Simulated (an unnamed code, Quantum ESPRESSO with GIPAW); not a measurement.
# Telling kinds of boron apart in Na₄Ca₂Al₄B₆Si₂O₂₃ glass

Aluminoborosilicate glass of composition Na₄Ca₂Al₄B₆Si₂O₂₃, as a cell of 41 atoms that classical molecular dynamics quenched from the melt and PBE relaxed. Each point is one B atom, with its shielding from a GIPAW calculation (PBE, Quantum ESPRESSO), turned into a shift against BF₃·OEt₂ by a line through measured crystals, and its coupling from the field gradient by the unnamed code. The number in square brackets counts the bonded anions.

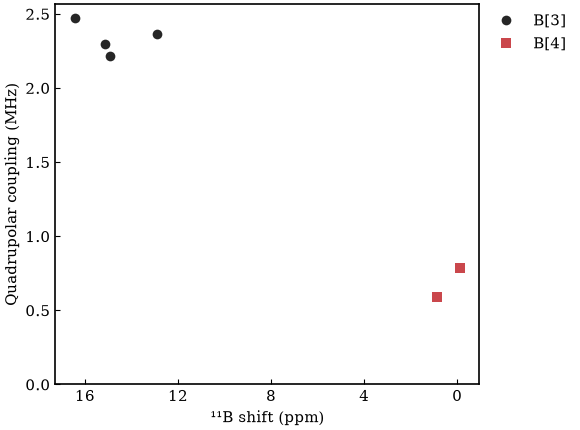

B[3] averages 14.9 ppm and B[4] 0.4 ppm. The two don't overlap on this axis. The coupling parts them too: 2.3 MHz on average for the first, 0.7 MHz for the second. Three bonds in a plane make a far less symmetric field than a tetrahedron. The cell is small and was quenched fast, so it shows how the kinds of atom differ, not how many of each a real glass holds.

Wall times in the study that this comes from, which may hold more runs than are used here (PBE, Na4Ca2Al4Si2B6O23, 41 atoms), on shared hosts:

| program | run | k-mesh | cutoff | hardware | wall time |
| --- | --- | --- | --- | --- | --- |
| unnamed code | cell relaxation | 2×2×2 | 420 eV | 4 threads of Arm Neoverse V2 | 7.5 min |
| unnamed code | SCF and fields at the nuclei | 2×2×2 | 420 eV | 4 threads of Arm Neoverse V2 | 23 s |

Each time is that of one step. Some steps read the files of earlier runs, which need not all be listed here.

[This study's Quantum ESPRESSO runs used a patched development version (8.0dev).]
